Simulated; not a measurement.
**Geometry relaxation of GeH$_{3}$ (charge +1)**

System: GeH$_{3}$, charge +1.
Method: B3LYP/def2-SVP, RKS.

The geometry comes from this level: PBE0-D4/def2-TZVP. Figures and captions count atoms from 1; the log counts them from 0 in places.

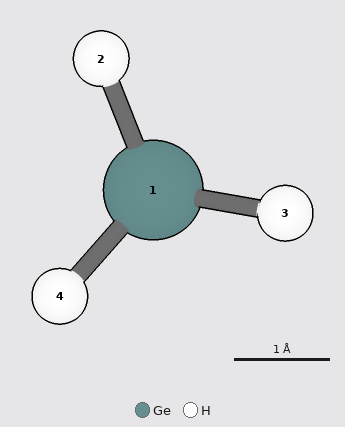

*The structure as given in the input (ball-and-stick view, seen on its broad side; atoms are numbered from 1 in the order of the input). Sticks mark near contacts.*

Bond lengths as drawn: Ge–H 1.54 Å.

Input file:
```yaml
basis:
  gaussian:
    orbitals: def2-SVP
crystal:
  periodic: [false, false, false]
  atoms:
    - {symbol: Ge, position_ang: [0.214600, -0.125900, -0.249400]}
    - {symbol: H, position_ang: [1.055000, 0.109600, 1.018300]}
    - {symbol: H, position_ang: [-0.882800, -1.175900, -0.000100]}
    - {symbol: H, position_ang: [-0.386800, 1.192200, -0.768800]}
total_charge: 1
hamiltonian:
  xc: {name: B3LYP}
relax: {}
```

Launch command:
```bash
dft run run.yaml --threads 1 --pin off --max-ram 3480MiB --events-out events.jsonl --progress --plain --runs-dir runs
```

The program's output:
```
The last accepted step is kept in runs//last_step.txt (removed where the run ends without a failure and the disk answers)
Functional definition: B3LYP
  name "B3LYP"
  parameter a0 = 0.2
  parameter ax = 0.72
  parameter ac = 0.81
  exchange = (1 - a0 - ax)*slater_x + ax*b88_x + a0*exact_x
  correlation = (1 - ac)*vwn_rpa_c + ac*lyp_c
512 factors; integrals over basis functions are off by at most 9.2e-5 eV
mean field evaluation 1: about -56550.3084 eV, gradient 1.4e1 eV
mean field evaluation 2: about -56550.7153 eV, gradient 1.0e1 eV
mean field evaluation 4: about -56550.9840 eV, gradient 4.7e-1 eV
mean field evaluation 8: about -56550.9850 eV, gradient 6.3e-4 eV
mean field -56550.98501602 eV, -2078.2103677042 hartree, gradient 9.6e-6 eV, S^2 0.000000; 0 other end points of the search recorded, 0 dependent functions left out
the calculation of the forces begins
reference -56550.98519358 eV, -2078.2103742294 hartree; 17, 17 occupied and 30, 30 virtual orbitals, 512 factors
relax step   1: F+E_penalty+E_count = -56550.98501602 eV  Δ(F+E_penalty+E_count) = +0.000e0 eV  max|allowed force component| = 2.122e0 eV/Å  Δτ_max = 0.0000 Å  (20 SCF iters, accepted)
these checks for a lower state are left out or cut short: starts, cluster_reference, orbital_swaps, neighbouring_geometries, increment
512 factors; integrals over basis functions are off by at most 1.1e-4 eV
mean field evaluation 16: about -56551.5948 eV, gradient 2.4e-5 eV
mean field -56551.59480437 eV, -2078.2327770130 hartree, gradient 3.3e-5 eV, S^2 0.000000; 0 other end points of the search recorded, 0 dependent functions left out
the calculation of the forces begins
reference -56551.59498332 eV, -2078.2327835891 hartree; 17, 17 occupied and 30, 30 virtual orbitals, 512 factors
relax step   2: F+E_penalty+E_count = -56551.59480437 eV  Δ(F+E_penalty+E_count) = -6.098e-1 eV  max|allowed force component| = 1.003e0 eV/Å  Δτ_max = 0.1979 Å  (21 SCF iters, accepted)
these checks for a lower state are left out or cut short: starts, cluster_reference, orbital_swaps, neighbouring_geometries, increment
512 factors; integrals over basis functions are off by at most 9.9e-5 eV
mean field -56551.67471287 eV, -2078.2357135963 hartree, gradient 2.1e-5 eV, S^2 0.000000; 0 other end points of the search recorded, 0 dependent functions left out
the calculation of the forces begins
reference -56551.67489020 eV, -2078.2357201129 hartree; 17, 17 occupied and 30, 30 virtual orbitals, 512 factors
relax step   3: F+E_penalty+E_count = -56551.67471287 eV  Δ(F+E_penalty+E_count) = -7.991e-2 eV  max|allowed force component| = 6.212e-1 eV/Å  Δτ_max = 0.0827 Å  (21 SCF iters, accepted)
these checks for a lower state are left out or cut short: starts, cluster_reference, orbital_swaps, neighbouring_geometries, increment
512 factors; integrals over basis functions are off by at most 1.1e-4 eV
mean field -56551.73895767 eV, -2078.2380745489 hartree, gradient 2.0e-5 eV, S^2 0.000000; 0 other end points of the search recorded, 0 dependent functions left out
the calculation of the forces begins
reference -56551.73913582 eV, -2078.2380810957 hartree; 17, 17 occupied and 30, 30 virtual orbitals, 512 factors
relax step   4: F+E_penalty+E_count = -56551.73895767 eV  Δ(F+E_penalty+E_count) = -6.424e-2 eV  max|allowed force component| = 3.720e-2 eV/Å  Δτ_max = 0.0716 Å  (20 SCF iters, accepted)
these checks for a lower state are left out or cut short: starts, cluster_reference, orbital_swaps, neighbouring_geometries, increment
512 factors; integrals over basis functions are off by at most 1.1e-4 eV
mean field -56551.73912352 eV, -2078.2380806440 hartree, gradient 6.3e-5 eV, S^2 0.000000; 0 other end points of the search recorded, 0 dependent functions left out
the calculation of the forces begins
reference -56551.73930175 eV, -2078.2380871936 hartree; 17, 17 occupied and 30, 30 virtual orbitals, 512 factors
relax step   5: F+E_penalty+E_count = -56551.73912352 eV  Δ(F+E_penalty+E_count) = -1.659e-4 eV  max|allowed force component| = 6.295e-3 eV/Å  Δτ_max = 0.0030 Å  (16 SCF iters, accepted)
512 factors; integrals over basis functions are off by at most 1.1e-4 eV
mean field evaluation 32: about -56551.7395 eV, gradient 3.8e-2 eV
```

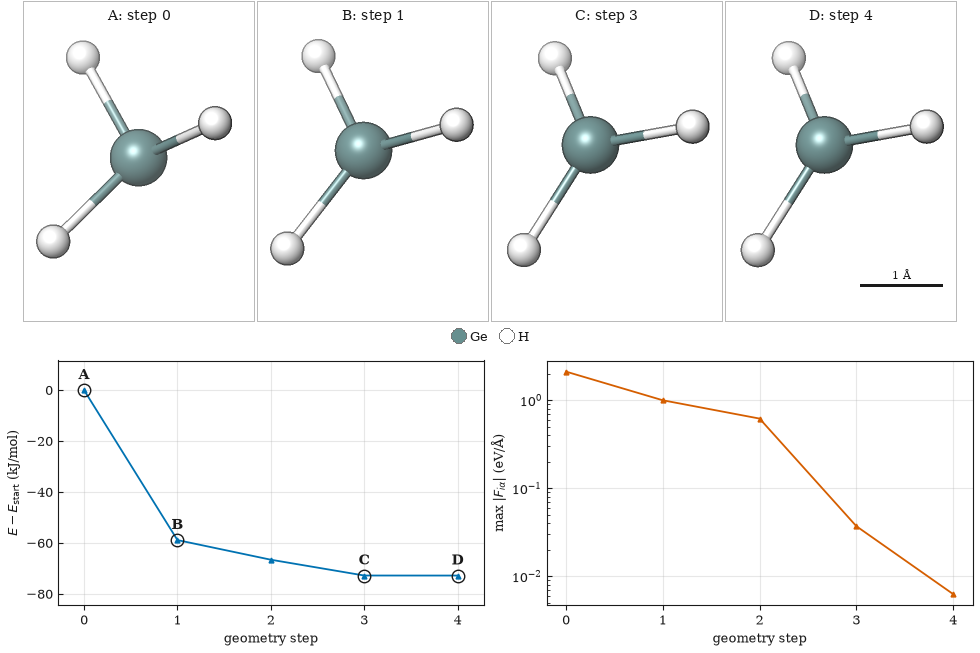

*Frames of the relaxation (ball-and-stick view, seen at a tilt) above the curves, on which the letters mark them (the first geometry is step 0 here and step 1 in the log).*

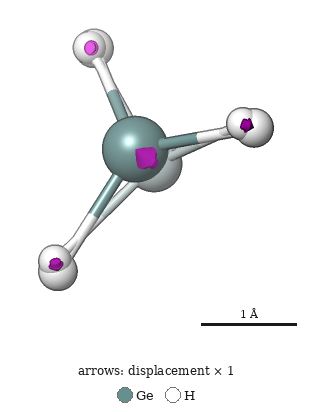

*Start (faint) and end (solid) with the displacements as pink arrows, at true length (ball-and-stick view, seen at a tilt). The two geometries are laid on each other by the best rigid fit.*

The atom that moves furthest after the best rigid fit is Ge1 (0.35 Å). Largest moves by element: Ge 0.35 Å, H 0.13 Å. Among the contacts that change: Ge1–H2 1.539 → 1.530 Å. Among the angles that change: H2–Ge1–H3 111.1° → 120.0°. After 4 geometry steps the energy has fallen by 72.8 kJ/mol. The largest force component goes from 2.1 to 0.0063 eV/Å. (Atoms are counted from 1 in the order of the input.)

```
mean field -56551.73912352 eV, -2078.2380806440 hartree, gradient 6.3e-5 eV, S^2 0.000000; 1 other end points of the search recorded, 0 dependent functions left out
the calculation of the forces begins
reference -56551.73930175 eV, -2078.2380871936 hartree; 17, 17 occupied and 30, 30 virtual orbitals, 512 factors
Total energy: -56551.73930175 eV, -2078.2380871936 hartree
Atom 0 at    -0.000009     0.000008     0.000020 Å, force     0.000132    -0.000064    -0.000141 eV/Å
Atom 1 at     1.176138     0.070597     0.976343 Å, force    -0.005857    -0.000325    -0.004780 eV/Å
Atom 2 at    -0.846967    -1.271449    -0.086915 Å, force     0.004139     0.006295     0.000479 eV/Å
Atom 3 at    -0.329162     1.200843    -0.889449 Å, force     0.001587    -0.005906     0.004443 eV/Å
Dipole moment:    -0.000002     0.000003     0.000009 e Å
```

Trajectory as extended XYZ (Å, eV, eV/Å), 5 frames, from step=1 to step=5:
```
4
Properties=species:S:1:pos:R:3:forces:R:3 step=1 energy=-56550.98502
Ge    0.2146   -0.1259   -0.2494   -1.8268   1.0711   2.1224
H     1.0550    0.1096    1.0183    0.8910  -0.3402  -0.4731
H    -0.8828   -1.1759   -0.0001    0.4060  -0.6617  -0.7284
H    -0.3868    1.1922   -0.7688    0.5298  -0.0692  -0.9209
4
Properties=species:S:1:pos:R:3:forces:R:3 step=2 energy=-56551.59480
Ge    0.0940   -0.0552   -0.1093   -0.8629   0.5062   1.0028
H     1.1469    0.0891    1.0145    0.1454  -0.1773  -0.4523
H    -0.8798   -1.2554   -0.0506    0.3901  -0.0149  -0.3238
H    -0.3611    1.2214   -0.8546    0.3274  -0.3140  -0.2267
4
Properties=species:S:1:pos:R:3:forces:R:3 step=3 energy=-56551.67471
Ge    0.0437   -0.0256   -0.0507   -0.3402   0.2005   0.3964
H     1.1328    0.0774    0.9694    0.6212  -0.0362   0.2892
H    -0.8408   -1.2318   -0.0679   -0.2524  -0.6162  -0.1695
H    -0.3357    1.1800   -0.8508   -0.0285   0.4519  -0.5161
4
Properties=species:S:1:pos:R:3:forces:R:3 step=4 energy=-56551.73896
Ge    0.0000    0.0000   -0.0001   -0.0004   0.0002   0.0006
H     1.1738    0.0705    0.9745    0.0345   0.0020   0.0284
H    -0.8453   -1.2690   -0.0867   -0.0246  -0.0372  -0.0027
H    -0.3285    1.1985   -0.8877   -0.0095   0.0350  -0.0262
4
Properties=species:S:1:pos:R:3:forces:R:3 step=5 energy=-56551.73912
Ge    0.0000    0.0000    0.0000    0.0001  -0.0001  -0.0001
H     1.1761    0.0706    0.9763   -0.0059  -0.0003  -0.0048
H    -0.8470   -1.2714   -0.0869    0.0041   0.0063   0.0005
H    -0.3292    1.2008   -0.8894    0.0016  -0.0059   0.0044
```

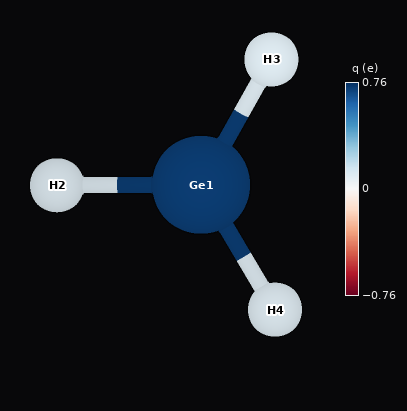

*Mulliken charges, as the colour of each atom (ball-and-stick view, seen at a tilt; atoms are numbered from 1 in the order of the input).*

By element: Ge +0.72 and H +0.09 e.

Results in brief:

```tsv
quantity	value
outcome	converged
total energy	−2078.238087 hartree
basis functions	47
largest force	0.008 eV/Å
SCF solution under orbital rotations	stable
hardware	1 thread of Arm Neoverse V2, 24 GiB of memory available, shared host
wall time	3.9 s
peak memory	0.09 GiB
```
